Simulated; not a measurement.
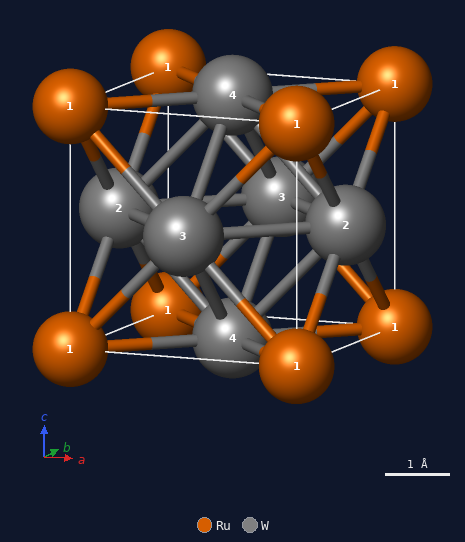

The structure (ball-and-stick view of the cell of the calculation, seen slightly off an axis; atoms are numbered from 1 in the order of the input).

## Run report: RuW₃, single-point calculation

System: RuW₃ (4 atoms in the cell).
Method: DFT PBE, scalar-relativistic, plane waves, PAW, no spin polarisation.

The structure was made by swapping elements on the sites of another compound; it need not be a known phase. It belongs to a series of runs on one base structure; here: Cu3Au (L1_2) type (Pm-3m, No. 221). Figures and captions count atoms from 1; the log counts them from 0 in places.

**The program's output**
```
Engine: dft, x86_64-unknown-linux-gnu
Pseudopotentials: kind: paw
Pseudopotential: Ru, paw, valence charge 16, recommended cutoff 420 eV (normal), Ru.paw
Pseudopotential: W, paw, valence charge 14, recommended cutoff 420 eV (normal), W.paw
Functional definition: PBE
  parameter kappa = 0.804
  parameter beta = 0.06672455060314922
  exchange = pbe_x(kappa = kappa, mu = beta*pi^2/3)
  correlation = pbe_c(beta = beta)
Crystal: 4 atoms, lattice volume = 59.628 Å³
Basis set: ecut = 420 eV, 1189 PW (Γ), exchange–correlation on 54×54×54 points (8 copies of the dense FFT grid, shifted against one another)
Bands: 35, of which v1, the nominal top of the filled ones, is band 29 counted from 1 (28 counted from 0)
Symmetry: 48 space group operations
Space group: Pm-3m (ITA 221), of the structure as read, at distance tolerance 3.9e-5 Å
k-points: 20 of 216
Non-local potential: Ru, projectors of the file, l = 0: 3, l = 1: 2, l = 2: 2, l = 3: 1
Non-local potential: W, projectors of the file, l = 0: 3, l = 1: 2, l = 2: 2, l = 3: 1
PAW form: soft (Blöchl's): semilocal exchange-correlation on the pseudo side does not see the compensation charge
PAW one-centre angular grid: Ru, 590 points (default); XC on 64 Gauss nodes
PAW one-centre angular grid: W, 590 points (default); XC on 64 Gauss nodes
Initial density: superposition of atomic densities (neutral atoms: chi_scale 0, normalization atom), corrected by the library's trained network
Initial wavefunctions: pseudopotential atomic-orbital guess
Functional: x = pbe(κ = 0.804, μ = 0.2195149727645171), c = pbe(β = 0.06672455060314922)
SCF iter   1: F=—  HF=-37031.998685 eV  |F-HF|=—  |Δ(HF+E_count)|=         —  Δρ=4.21e-3  dr2=6.73e-3  ethr=1.77e-3  ⟨swp⟩=5.0  Hψ=2744  notcnv=0
preconditioner: auto → Kerker (q_TF=auto, 2.716 Å⁻¹)  [metal: Δε(μ)=0.045 eV  Ē_g=4.989 eV  σ=0.100 eV  W_gap=0.25  n_scr=18 (ndim 8)  ℏωp=24.5 eV  f_vac=0.000  D(μ)=5.39/eV (n_scr^D=80)]
SCF iter   2: F=—  HF=-37031.997736 eV  |F-HF|=—  |Δ(HF+E_count)|=   9.48e-4  Δρ=2.31e-3  dr2=2.07e-3  ethr=1.16e-5  ⟨swp⟩=2.0  Hψ=1368  notcnv=0
SCF iter   3: F=—  HF=-37031.997474 eV  |F-HF|=—  |Δ(HF+E_count)|=   2.62e-4  Δρ=3.40e-4  dr2=5.65e-5  ethr=3.57e-6  ⟨swp⟩=2.4  Hψ=1054  notcnv=0
SCF iter   4: F=—  HF=-37031.997551 eV  |F-HF|=—  |Δ(HF+E_count)|=   7.62e-5  Δρ=4.24e-5  dr2=6.13e-7  ethr=9.75e-8  ⟨swp⟩=2.0  Hψ=904  notcnv=0
iter 5 did not close the SCF: its close was put off for the readings that it lacked (scf_convergence_deferred on its scf_iter line)
SCF iter   5: F=-37031.997551 eV  HF=-37031.997551 eV  |F-HF|=7.20e-10  |Δ(HF+E_count)|=   6.57e-8  Δρ=8.35e-6  dr2=2.57e-8  ethr=1.06e-9  ⟨swp⟩=2.1  Hψ=1131  notcnv=0
SCF iter   6: F=-37031.997551 eV  HF=-37031.997551 eV  |F-HF|=1.67e-10  |Δ(HF+E_count)|=  1.53e-10  Δρ=1.33e-6  dr2=8.04e-10  ethr=4.42e-11  ⟨swp⟩=4.6  Hψ=2385  notcnv=0
SCF 1 converged in 6 iterations: F = -37031.997551 eV  dr2 = 8.04e-10
  greatest PAW one-centre occupation: 1.000 electrons in one spin orbital (limit 2), on the W atom at site 3 (counted from 0), in its partial waves of l = 0
```

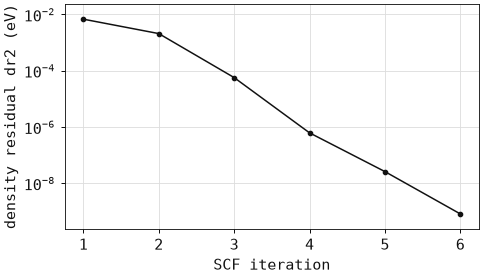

Convergence of the self-consistent field: density residual dr2 against the SCF iteration. The residual falls at every step.

```
SCF converged after 6 iterations
Free energy (F): -37031.997551 eV
Harris-Foulkes:  -37031.997551 eV  (|F-HF|=1.67e-10)
Internal energy: -37031.970397 eV  (E = F + TS)
E sigma→0 (E₀):  -37031.983974 eV
Entropy (-TS):   -0.027154 eV (-6.788 meV/atom)
Fermi energy:    23.052576 eV
--- Per-component energies (eV) ---
  E_band       = -258.842060
  E_kinetic    = 1872.201668
  E_local      = -3057.648971  (includes V_loc(G=0)·N_el)
  E_nonlocal   = 346.616247
  E_hartree    = 1068.085148
  E_xc         = -993.755302
  E_vxc        = -958.875514  (∫ρ·V_xc dr)
  E_paw        = -29148.953971  (= ΣΔE_a)
  E_vpaw       = -597.305269  (= ΣTr[D̂ρ^β])
  E_aug_tail   = -0.000409  (compensation charges beyond the density's cutoff)
  E_ewald      = -7118.514808
  E_smearing   = -0.027154  (= −TS)
  E_closure    = -0.000000  (closes the sum)
  Σ components = -37031.997551   (vs F -37031.997551, Δ=0.00e0)
--- Forces (eV/Å), atoms counted from 1 ---
  atom   1  Ru     0.00000000     0.00000000     0.00000000
  atom   2  W      0.00000000     0.00000000    -0.00000000
  atom   3  W     -0.00000000    -0.00000000    -0.00000000
  atom   4  W     -0.00000000    -0.00000000     0.00000000
  max |Σ_I F_I| component: 2.54e-29 eV/Å
--- Stress (GPa, compression-positive) ---
       16.225993       0.000000       0.000000
        0.000000      16.225993       0.000000
        0.000000       0.000000      16.225993
  P = ⅓ Tr σ = 16.2260 GPa (162.260 kbar)
--- Band table (eV; the first three rows and the last of 20) ---
  k-point 0: bands = ["-50.4958", "-50.3279", "-50.3279", "-49.3259", "-19.3865", "-19.3865", "-19.3865", "-15.2136", "-15.2136", "-15.2136", "-14.5996", "-14.5996", "-14.5996", "-14.1901", "-14.1901", "-14.1901", "14.0402", "17.0169", "17.0315", "17.0315", "17.8821", "17.8821", "17.8821", "21.8164", "21.8164", "21.8164", "24.5561", "24.5561", "26.5980", "26.5980", "26.5980", "27.3979", "27.3979", "27.3979", "27.5509"]
  k-point 1: bands = ["-50.4853", "-50.3375", "-50.3278", "-49.3268", "-19.3833", "-19.3833", "-19.3825", "-15.1803", "-15.1803", "-15.1596", "-14.6135", "-14.6135", "-14.6060", "-14.2723", "-14.2201", "-14.2201", "14.4692", "17.2300", "17.3614", "17.3699", "18.0758", "18.1966", "18.1966", "21.4482", "22.0428", "22.0428", "24.0409", "24.6362", "24.7789", "24.7789", "25.4576", "26.7344", "27.2416", "27.3596", "27.4749"]
  k-point 2: bands = ["-50.4583", "-50.3629", "-50.3276", "-49.3286", "-19.3769", "-19.3769", "-19.3747", "-15.1016", "-15.1016", "-15.0037", "-14.6516", "-14.6516", "-14.6189", "-14.4844", "-14.2819", "-14.2819", "15.6235", "17.5738", "18.1989", "18.2238", "18.6332", "19.1076", "19.1076", "20.5645", "22.2247", "22.2247", "22.7155", "23.1515", "23.1515", "23.7141", "24.7765", "24.9342", "25.9017", "25.9460", "25.9460"]
  k-point 19: bands = ["-50.3812", "-50.3812", "-50.3812", "-49.3312", "-19.4086", "-19.4086", "-19.4086", "-15.5854", "-15.1025", "-15.1025", "-15.1025", "-14.2468", "-14.2468", "-14.2468", "-14.2226", "-14.2226", "16.9976", "16.9976", "16.9976", "17.4897", "21.0448", "21.0448", "21.5379", "21.5379", "21.5379", "22.1248", "22.1248", "22.1248", "23.9631", "23.9631", "23.9631", "24.0752", "26.8833", "26.8833", "26.8833"]
```

The run was set up as follows.

**Input**
```yaml
crystal:
  lattice:
    - [3.9067524687, 0.0, 0.0]
    - [0.0, 3.9067524687, 0.0]
    - [0.0, 0.0, 3.9067524687]
  atoms:
    - { symbol: Ru, position: [0.0, 0.0, 0.0] }
    - { symbol: W, position: [0.0, 0.5, 0.5] }
    - { symbol: W, position: [0.5, 0.0, 0.5] }
    - { symbol: W, position: [0.5, 0.5, 0.0] }
basis:
  ecutwfc: 420
kpoints:
  mp_grid: { grid: [6, 6, 6] }
hamiltonian:
  xc: pbe
scf:
  occupations: { method: gaussian, width: 0.1 }
  lower_state_search: "off"
output:
  forces: true
  stress: true
  eigenvalues: true
```

Launched with:
```bash
dft run input.yaml --threads 1 --pin off --max-ram 2560MiB --backend cpu --events-out ev --progress --plain --runs-dir out
```

**Summary**

| quantity | value |
| --- | --- |
| outcome | converged |
| space group (tolerance 0.01 Å) | Pm-3m (221) |
| electrons treated | 58 |
| free energy | −37031.9976 eV |
| Fermi energy | 23.053 eV |
| gap on the k-point mesh | none (metallic) |
| pressure | 16.23 GPa |
| largest force (length of the vector) | under 0.001 eV/Å |
| hardware | 1 thread of Intel Xeon (Granite Rapids), 192 GiB of memory available, shared host |
| wall time | 1.2 s |
| peak memory | 0.38 GiB |

**Notes**

Spin–orbit coupling is left out, which matters for W. The cell is under a pressure of 16.2 GPa at this level, so it is not at its equilibrium volume.
